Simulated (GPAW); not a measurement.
# 1T-MnBr2 monolayer: work function by functional and basis

Wanted: work functions and dipole of 1T-MnBr2 monolayer, with the cost of each level. Where a layer proves gapped, the work function hangs on where the smearing puts the Fermi level, and the band edges take its place.

Method: GPAW, PAW setups; layer in a repeated cell with vacuum, relaxation of atoms and in-plane cell, in the first sound run; inputs show where later runs differ, in GPAW 26.7.0.

### 1. Set-up

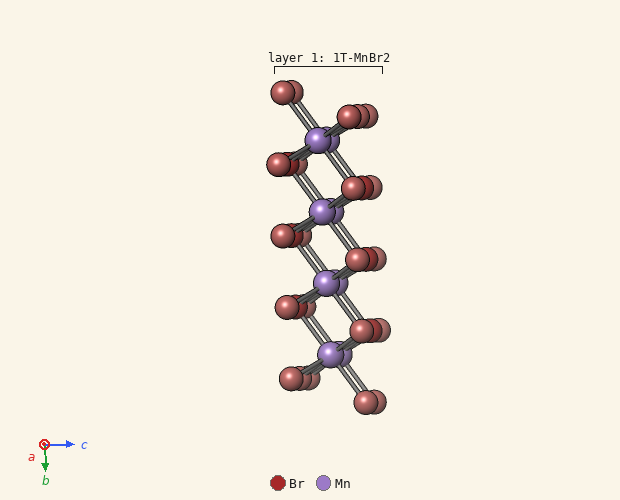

The cell as given, from the side, with the c axis across the page (bromine red, manganese light purple). 1×3×1 cells are drawn. Some periodic images of atoms are drawn too.

The cell holds 3 atoms: 2 Br and 1 Mn. Cell: a = 3.534 Å, b = 3.534 Å, c = 19.027 Å, α = 90.0°, β = 90.0°, γ = 120.0°. Vacuum lies along c.

### 2. Relaxation

Forces are removed first; all later runs use this geometry.

File run.py:

```python
import json
import numpy as np
from ase import Atoms
from ase.filters import FrechetCellFilter
from ase.optimize import BFGS
from gpaw import GPAW, PW

slab = Atoms(
    ['Br', 'Mn', 'Br'],
    positions=[
        [1.76718, 1.02028, 8.00000],
        [0.00000, 0.00000, 9.51336],
        [-0.00000, 2.04056, 11.02672]],
    cell=[[3.53435, 0.0, 0.0], [-1.76718, 3.06084, 0.0], [0.0, 0.0, 19.0267]],
    pbc=[True, True, True],
    magmoms=[0.0, 4.0, 0.0])

slab.calc = GPAW(mode=PW(600), xc='PBE', kpts={'size': (9, 9, 1), 'gamma': True},
                 occupations={'name': 'fermi-dirac', 'width': 0.05}, nbands='160%',
                 convergence={'density': 1e-05}, maxiter=200,
                 symmetry={'tolerance': 1e-3}, txt='slab.txt')
result = {}
# The in-plane cell is free; stress needs a cell that repeats along all three vectors
path = []
opt = BFGS(FrechetCellFilter(slab, mask=[1, 1, 0, 0, 0, 1]), maxstep=0.2)
opt.attach(lambda: path.append((slab.get_potential_energy(), slab.positions.tolist(), slab.get_forces().tolist())))
result['relaxed'] = bool(opt.run(fmax=0.02, steps=45))
result['path'] = path
result['cell'] = slab.cell.tolist()
print('in-plane lattice', slab.cell.cellpar().round(4)[[0, 1, 5]])
energy = slab.get_potential_energy()
fermi = slab.calc.get_fermi_level()
v = slab.calc.get_electrostatic_potential().mean((0, 1)) - fermi
n = slab.calc.get_pseudo_density().mean((0, 1))
L = slab.cell[2, 2]
z = np.arange(len(v)) * L / len(v)
low, high = slab.positions[:, 2].min(), slab.positions[:, 2].max()
below, above = np.interp([low - 5.8, high + 5.8], z, v)
slopes = [np.interp(x, z, np.gradient(v, z)) for x in (low - 5.8, high + 5.8)]
eps = np.array([[slab.calc.get_eigenvalues(k, s) for k in range(len(slab.calc.get_ibz_k_points()))]
                for s in range(slab.calc.get_number_of_spins())]) - fermi
top, bottom = eps[eps < 0].max(), eps[eps > 0].min()
dipole = slab.get_dipole_moment()[2]
print(f'energy {energy:.4f} eV, Fermi level {fermi:.4f} eV, dipole {dipole:.5f} e A')
print(f'potential 5.8 A off the faces, from the Fermi level: lower {below:.4f} eV, upper {above:.4f} eV')
print(f'slope of the potential there: lower {slopes[0]:.5f}, upper {slopes[1]:.5f} eV/A')
print(f'nearest levels on the mesh: {top:.4f} and {bottom:.4f} eV')
print('magnetic moment', round(slab.get_magnetic_moment(), 3))
result.update(energy=energy, fermi=fermi, dipole=dipole, below=below, above=above, slopes=slopes, edges=[top, bottom],
              z=z.tolist(), v=v.tolist(), n=n.tolist(), positions=slab.positions.tolist(),
              forces=slab.get_forces(apply_constraint=False).tolist(), moments=slab.get_magnetic_moments().tolist())
json.dump(result, open('result.json', 'w'))
```

Launch:

```
> OMP_NUM_THREADS=1 OPENBLAS_NUM_THREADS=1 python run.py
```

The program printed:

```text
Step          Energy          fmax
BFGS:    0      -14.710015        2.000403
BFGS:    1      -14.854159        1.665059
BFGS:    2      -15.170536        0.483329
BFGS:    3      -15.190302        0.283370
BFGS:    4      -15.197033        0.341686
BFGS:    5      -15.207080        0.366631
BFGS:    6      -15.223031        0.320592
BFGS:    7      -15.237352        0.180178
BFGS:    8      -15.242920        0.059075
BFGS:    9      -15.243498        0.010797
in-plane lattice [  3.8946   3.8946 120.    ]
energy -15.2435 eV, Fermi level -2.3882 eV, dipole 0.00015 e A
potential 5.8 A off the faces, from the Fermi level: lower 5.1908 eV, upper 5.1901 eV
slope of the potential there: lower 0.00016, upper 0.00013 eV/A
nearest levels on the mesh: -0.7947 and 0.8131 eV
magnetic moment 5.0
```

The job ended after 16 min (1 thread of Arm Neoverse V1, shared host; peak memory 0.68 GiB).

Numbers from this step:

- dipole along the normal: 1.47e-4 e·Å
- levels nearest the Fermi level on the mesh: -0.7947, 0.8131 eV from the Fermi level
- site moments: 0.09261, 4.333, 0.09261 μB
- sum of the site moments: 4.519 μB

The electrostatic potential energy of an electron (without an applied field's), less the Fermi level, planar mean by z:

| z (Å) | electrostatic potential energy of an electron (without an applied field's), less the Fermi level, planar mean (eV) |
| --- | --- |
| 0 | 5.19 |
| 1 | 5.19 |
| 2 | 5.19 |
| 3 | 5.19 |
| 4 | 5.19 |
| 5 | 5.19 |
| 6 | 5.12 |
| 7 | 3.40 |
| 8 | -11.6 |
| 9 | -3.89 |
| 10 | -4.13 |
| 11 | -11.6 |
| 12 | 3.25 |
| 13 | 5.11 |
| 14 | 5.19 |
| 15 | 5.19 |
| 16 | 5.19 |
| 17 | 5.19 |
| 18 | 5.19 |

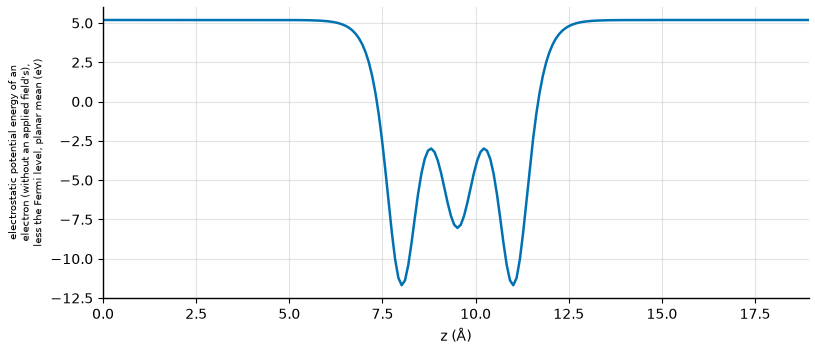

Electrostatic potential energy of an electron (without an applied field's), less the Fermi level, planar mean against z.

Table of pseudo valence density, planar mean by z:

| z (Å) | pseudo valence density, planar mean (e/Å³) |
| --- | --- |
| 4 | 8.0e-6 |
| 5 | 1.8e-4 |
| 6 | 0.00411 |
| 7 | 0.0982 |
| 8 | 0.302 |
| 9 | 0.455 |
| 10 | 0.502 |
| 11 | 0.303 |
| 12 | 0.105 |
| 13 | 0.00457 |
| 14 | 2.0e-4 |
| 15 | 8.6e-6 |

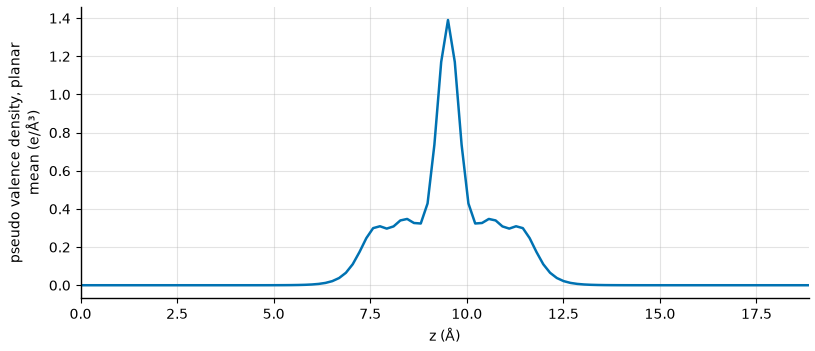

Pseudo valence density, planar mean, plotted against z.

Site moment by atom:

| atom | site moment (μB) |
| --- | --- |
| Br1 | 0.09 |
| Mn2 | 4.33 |
| Br3 | 0.09 |

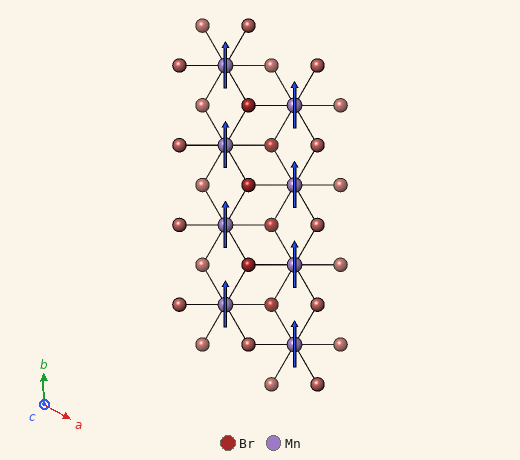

Site moment as arrows, the longest 4.33 μB. Up and down stand for the sign. Arrows give size and sign along the axis of quantisation, drawn up and down the page. 1×3×1 cells are drawn. Some periodic images of atoms are drawn too.

The relaxation lowered the energy of the cell by 0.534 eV (energies extrapolated to zero smearing; the optimiser's log prints free energies). The largest force left on a free atom is 5.8e-4 eV/Å.

### 3. The slab's potential

With the geometry fixed, the planar mean of the potential gives the vacuum level on each side.

This step: GPAW, PAW setups; slab in vacuum (GPAW 26.7.0).

Changes to run.py since step 2:

```diff
@@ -3,4 +3,2 @@
 from ase import Atoms
-from ase.filters import FrechetCellFilter
-from ase.optimize import BFGS
 from gpaw import GPAW, PW
@@ -10,22 +8,15 @@
     positions=[
-        [1.76718, 1.02028, 8.00000],
-        [0.00000, 0.00000, 9.51336],
-        [-0.00000, 2.04056, 11.02672]],
-    cell=[[3.53435, 0.0, 0.0], [-1.76718, 3.06084, 0.0], [0.0, 0.0, 19.0267]],
-    pbc=[True, True, True],
+        [1.94731, 1.12428, 8.00000],
+        [0.00000, 0.00000, 9.50815],
+        [0.00000, 2.24856, 11.01630]],
+    cell=[[3.89462, 0.0, 0.0], [-1.94731, 3.37284, 0.0], [0.0, 0.0, 19.0163]],
+    pbc=[True, True, False],
     magmoms=[0.0, 4.0, 0.0])
 
-slab.calc = GPAW(mode=PW(600), xc='PBE', kpts={'size': (9, 9, 1), 'gamma': True},
+slab.calc = GPAW(mode=PW(400), xc='PBE', kpts={'size': (9, 9, 1), 'gamma': True},
                  occupations={'name': 'fermi-dirac', 'width': 0.05}, nbands='160%',
                  convergence={'density': 1e-05}, maxiter=200,
+                 poissonsolver={'dipolelayer': 'xy'},
                  symmetry={'tolerance': 1e-3}, txt='slab.txt')
 result = {}
-# The in-plane cell is free; stress needs a cell that repeats along all three vectors
-path = []
-opt = BFGS(FrechetCellFilter(slab, mask=[1, 1, 0, 0, 0, 1]), maxstep=0.2)
-opt.attach(lambda: path.append((slab.get_potential_energy(), slab.positions.tolist(), slab.get_forces().tolist())))
-result['relaxed'] = bool(opt.run(fmax=0.02, steps=45))
-result['path'] = path
-result['cell'] = slab.cell.tolist()
-print('in-plane lattice', slab.cell.cellpar().round(4)[[0, 1, 5]])
 energy = slab.get_potential_energy()
```

The program printed:

```text
energy -15.2234 eV, Fermi level -2.3862 eV, dipole -0.00003 e A
potential 5.8 A off the faces, from the Fermi level: lower 5.1902 eV, upper 5.1902 eV
slope of the potential there: lower 0.00001, upper -0.00001 eV/A
nearest levels on the mesh: -0.7937 and 0.8122 eV
magnetic moment 5.0
```

Elapsed: 71 s, on 1 thread; peak memory 0.25 GiB.

This step gave:

```yaml
dipole_along_the_normal: -2.90e-5 e·Å
levels_nearest_the_fermi_level_on_the_mesh: -0.7937, 0.8122 eV from the Fermi level
upper_work_function: 5.190 eV
lower_work_function: 5.190 eV
site_moments: 0.09250, 4.332, 0.09250 μB
upper_ionisation_energy: 5.984 eV
sum_of_the_site_moments: 4.517 μB
```

Electrostatic potential energy of an electron (without an applied field's), less the Fermi level, planar mean against z:

| z (Å) | electrostatic potential energy of an electron (without an applied field's), less the Fermi level, planar mean (eV) |
| --- | --- |
| 0 | 5.19 |
| 1 | 5.19 |
| 2 | 5.19 |
| 3 | 5.19 |
| 4 | 5.19 |
| 5 | 5.19 |
| 6 | 5.11 |
| 7 | 3.37 |
| 8 | -11.6 |
| 9 | -3.94 |
| 10 | -4.09 |
| 11 | -11.6 |
| 12 | 3.27 |
| 13 | 5.11 |
| 14 | 5.19 |
| 15 | 5.19 |
| 16 | 5.19 |
| 17 | 5.19 |
| 18 | 5.19 |

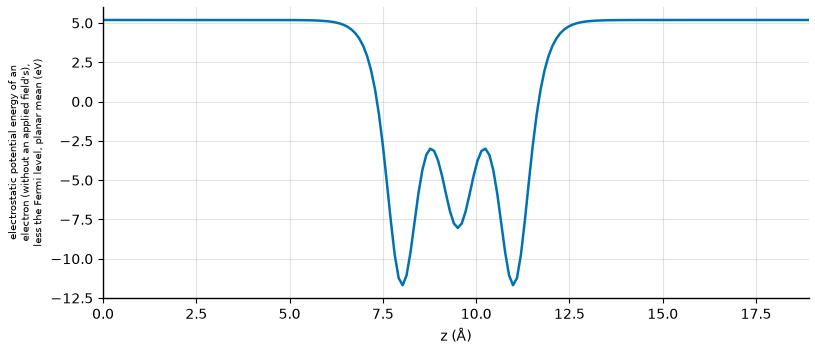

Electrostatic potential energy of an electron (without an applied field's), less the Fermi level, planar mean against z.

The pseudo valence density, planar mean by z:

| z (Å) | pseudo valence density, planar mean (e/Å³) |
| --- | --- |
| 4 | 7.7e-6 |
| 5 | 1.9e-4 |
| 6 | 0.00438 |
| 7 | 0.0993 |
| 8 | 0.300 |
| 9 | 0.490 |
| 10 | 0.509 |
| 11 | 0.300 |
| 12 | 0.105 |
| 13 | 0.00462 |
| 14 | 1.9e-4 |
| 15 | 7.9e-6 |

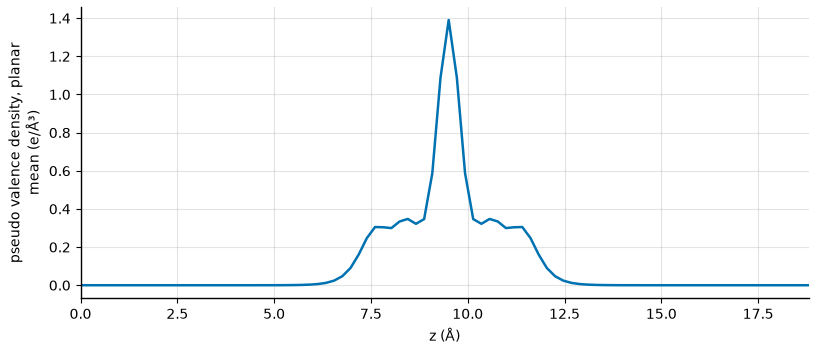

Pseudo valence density, planar mean, plotted against z.

The layer is gapped, so the Fermi level lies somewhere inside the gap, set by smearing and numerics, and these work functions are no property of the material; the band edges below the vacuum level are. The potential is flat to 7.8e-6 eV/Å where it is read, so the vacuum is wide enough.

### 4. OptPBE vdW: xc = "optPBE-vdW"

The same geometry under optPBE-vdW, to see how far the functional moves the levels against the vacuum (the van der Waals functionals take revPBE setups).

Changes to run.py since step 3:

```diff
@@ -15,3 +15,3 @@
 
-slab.calc = GPAW(mode=PW(400), xc='PBE', kpts={'size': (9, 9, 1), 'gamma': True},
+slab.calc = GPAW(mode=PW(400), xc='optPBE-vdW', kpts={'size': (9, 9, 1), 'gamma': True},
                  occupations={'name': 'fermi-dirac', 'width': 0.05}, nbands='160%',
```

The program printed:

```text
energy -48.1613 eV, Fermi level -2.6155 eV, dipole -0.00003 e A
potential 5.8 A off the faces, from the Fermi level: lower 5.4665 eV, upper 5.4665 eV
slope of the potential there: lower 0.00001, upper -0.00001 eV/A
nearest levels on the mesh: -0.7572 and 0.7785 eV
magnetic moment 5.0
```

Run time: 83 s. Hardware: 1 thread; peak memory 0.41 GiB.

This step gave:

- levels nearest the Fermi level on the mesh: -0.7572, 0.7785 eV from the Fermi level
- upper work function: 5.467 eV
- lower work function: 5.467 eV
- site moments: 0.09759, 4.333, 0.09759 μB
- upper ionisation energy: 6.224 eV
- sum of the site moments: 4.528 μB

Table of electrostatic potential energy of an electron (without an applied field's), less the Fermi level, planar mean by z:

| z (Å) | electrostatic potential energy of an electron (without an applied field's), less the Fermi level, planar mean (eV) |
| --- | --- |
| 0 | 5.47 |
| 2 | 5.47 |
| 4 | 5.47 |
| 6 | 5.38 |
| 8 | -11.4 |
| 10 | -4.02 |
| 12 | 3.47 |
| 14 | 5.46 |
| 16 | 5.47 |
| 18 | 5.47 |

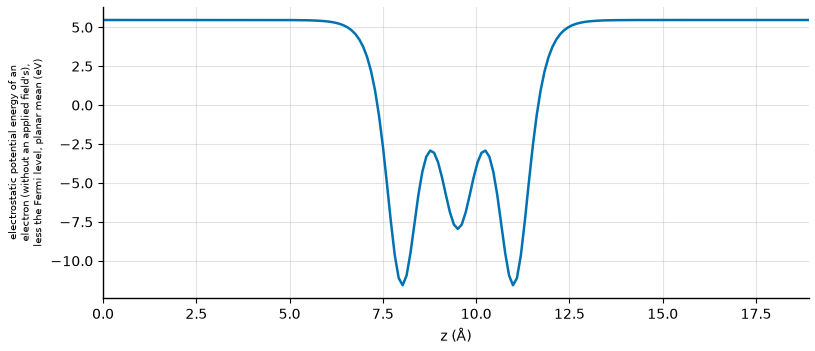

Electrostatic potential energy of an electron (without an applied field's), less the Fermi level, planar mean, plotted against z.

The pseudo valence density, planar mean by z:

| z (Å) | pseudo valence density, planar mean (e/Å³) |
| --- | --- |
| 4 | 1.1e-5 |
| 5 | 2.3e-4 |
| 6 | 0.00468 |
| 7 | 0.0993 |
| 8 | 0.300 |
| 9 | 0.489 |
| 10 | 0.508 |
| 11 | 0.300 |
| 12 | 0.105 |
| 13 | 0.00492 |
| 14 | 2.4e-4 |
| 15 | 1.1e-5 |

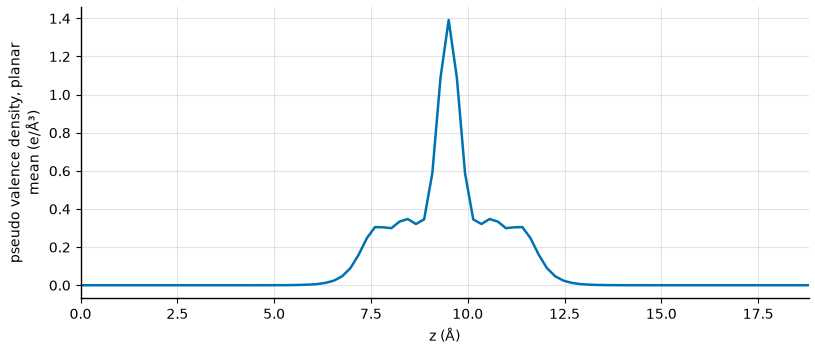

Pseudo valence density, planar mean against z.

Force by atom:

| atom | x (eV/Å) | y (eV/Å) | z (eV/Å) | size |
| --- | --- | --- | --- | --- |
| Br1 | 0.000 | 0.000 | -0.194 | 0.194 |
| Mn2 | 0.000 | 0.000 | 0.000 | 0.000 |
| Br3 | 0.000 | 0.000 | 0.194 | 0.194 |

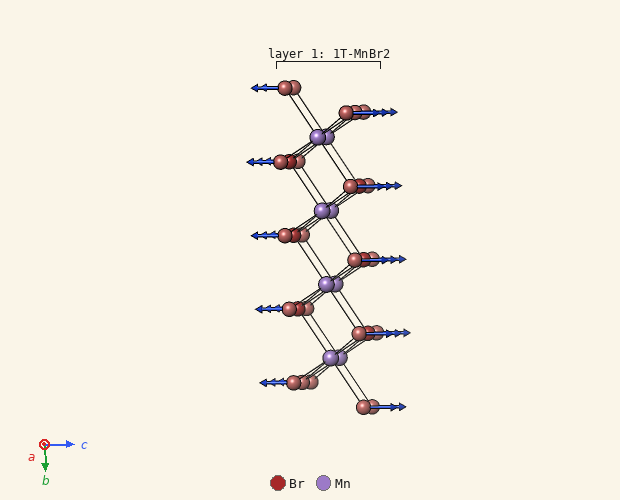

Force as arrows, the longest 0.194 eV/Å. 1×3×1 cells are drawn. Some periodic images of atoms are drawn too.

The highest filled level lies 0.757 eV under the Fermi level, so the ionisation energy from the upper face is 5.467 + 0.757 = 6.224 eV, against 5.984 eV in the base run.

### 5. Self-consistent run: xc = "LDA"

The same geometry under LDA, to see how far the functional moves the levels against the vacuum.

Changes to run.py since step 4:

```diff
@@ -15,3 +15,3 @@
 
-slab.calc = GPAW(mode=PW(400), xc='optPBE-vdW', kpts={'size': (9, 9, 1), 'gamma': True},
+slab.calc = GPAW(mode=PW(400), xc='LDA', kpts={'size': (9, 9, 1), 'gamma': True},
                  occupations={'name': 'fermi-dirac', 'width': 0.05}, nbands='160%',
```

The program printed:

```text
energy -16.3988 eV, Fermi level -2.7512 eV, dipole -0.00003 e A
potential 5.8 A off the faces, from the Fermi level: lower 5.5344 eV, upper 5.5344 eV
slope of the potential there: lower 0.00001, upper -0.00001 eV/A
nearest levels on the mesh: -0.6153 and 0.6351 eV
magnetic moment 5.0
```

Elapsed: 64 s, on 1 thread; peak memory 0.24 GiB.

Numbers from this step:

```yaml
dipole_along_the_normal: -2.94e-5 e·Å
levels_nearest_the_fermi_level_on_the_mesh: -0.6153, 0.6351 eV from the Fermi level
upper_work_function: 5.534 eV
lower_work_function: 5.534 eV
site_moments: 0.09944, 4.289, 0.09944 μB
upper_ionisation_energy: 6.150 eV
sum_of_the_site_moments: 4.488 μB
```

The highest filled level lies 0.615 eV under the Fermi level, so the ionisation energy from the upper face is 5.534 + 0.615 = 6.150 eV, against 5.984 eV in the base run.

### 6. Self-consistent run: xc = "vdW-DF2"

The same geometry under vdW-DF2, to see how far the functional moves the levels against the vacuum (the van der Waals functionals take revPBE setups).

Changes to run.py since step 5:

```diff
@@ -15,3 +15,3 @@
 
-slab.calc = GPAW(mode=PW(400), xc='LDA', kpts={'size': (9, 9, 1), 'gamma': True},
+slab.calc = GPAW(mode=PW(400), xc='vdW-DF2', kpts={'size': (9, 9, 1), 'gamma': True},
                  occupations={'name': 'fermi-dirac', 'width': 0.05}, nbands='160%',
```

The program printed:

```text
energy -198.8450 eV, Fermi level -2.7675 eV, dipole -0.00003 e A
potential 5.8 A off the faces, from the Fermi level: lower 5.6577 eV, upper 5.6577 eV
slope of the potential there: lower -0.00000, upper 0.00000 eV/A
nearest levels on the mesh: -0.6459 and 0.6690 eV
magnetic moment 5.0
```

It took 77 s on 1 thread; peak memory 0.41 GiB.

This step gave:

```
dipole along the normal                    : -2.90e-5 e·Å
levels nearest the Fermi level on the mesh : -0.6459, 0.6690 eV from the Fermi level
upper work function                        : 5.658 eV
lower work function                        : 5.658 eV
site moments                               : 0.1141, 4.303, 0.1141 μB
upper ionisation energy                    : 6.304 eV
sum of the site moments                    : 4.531 μB
```

Electrostatic potential energy of an electron (without an applied field's), less the Fermi level, planar mean against z:

| z (Å) | electrostatic potential energy of an electron (without an applied field's), less the Fermi level, planar mean (eV) |
| --- | --- |
| 0 | 5.66 |
| 1 | 5.66 |
| 2 | 5.66 |
| 3 | 5.66 |
| 4 | 5.66 |
| 5 | 5.65 |
| 6 | 5.57 |
| 7 | 3.70 |
| 8 | -11.4 |
| 9 | -3.85 |
| 10 | -4.00 |
| 11 | -11.5 |
| 12 | 3.60 |
| 13 | 5.56 |
| 14 | 5.65 |
| 15 | 5.66 |
| 16 | 5.66 |
| 17 | 5.66 |
| 18 | 5.66 |

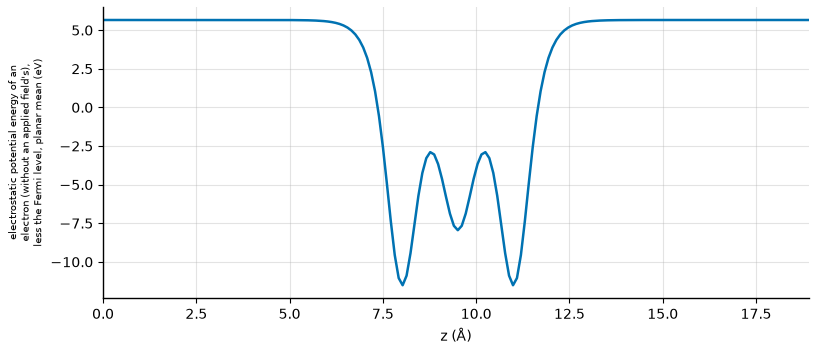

Electrostatic potential energy of an electron (without an applied field's), less the Fermi level, planar mean, plotted against z.

The highest filled level lies 0.646 eV under the Fermi level, so the ionisation energy from the upper face is 5.658 + 0.646 = 6.304 eV, against 5.984 eV in the base run.

[end of part 1 of 2]

[Logs are printed without paths, hosts, clocks, repeated set-up lines and the standing remarks that a program may print on its own settings, such as how far it seeks lower states.]

[Hosts, paths, dates, database ids (printed as entryN), source tags and the programs' standing remarks are cut or masked in the printed files.]
